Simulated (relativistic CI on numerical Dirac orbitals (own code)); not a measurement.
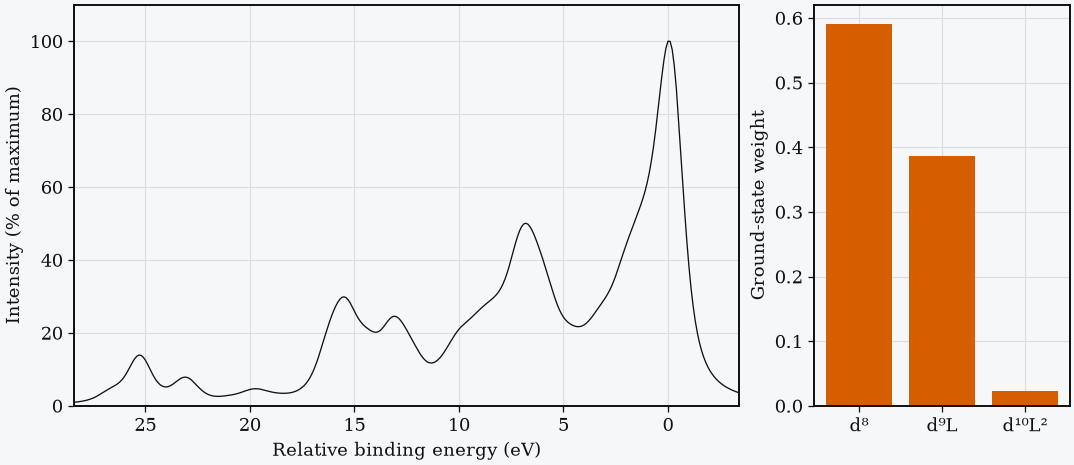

3p photoemission of nominal Cu³⁺ (d⁸) with Δ = 0.9, U_dd = 7.1, U_pd = 8.1, 10Dq = 0.3 (ligand 0.8), V(eg) = 2.1, V(t2g) = −1.01 eV, final-state hopping scaled by 1. Charge-transfer multiplet model of a cubic metal–ligand cluster, up to 2 ligand holes (L), atomic integrals computed for Dirac–Coulomb–Breit ions and scaled by 0.8, 20 K, Voigt broadening (Lorentzian 0.9 eV, Gaussian 0.8 eV). Energies are counted from the highest peak in the lower part of the range.

Q: Describe the spectrum and the ground state.

A: The main maxima lie at 0.0 eV (100), 6.8 eV (50), 13.1 eV (25), 15.5 eV (30), 23.1 eV (8) and 25.3 eV (14), heights in % of the largest. The ground state is 59 % d⁸, 39 % d⁹L and 2 % d¹⁰L², with 8.43 d electrons and S = 1.00.
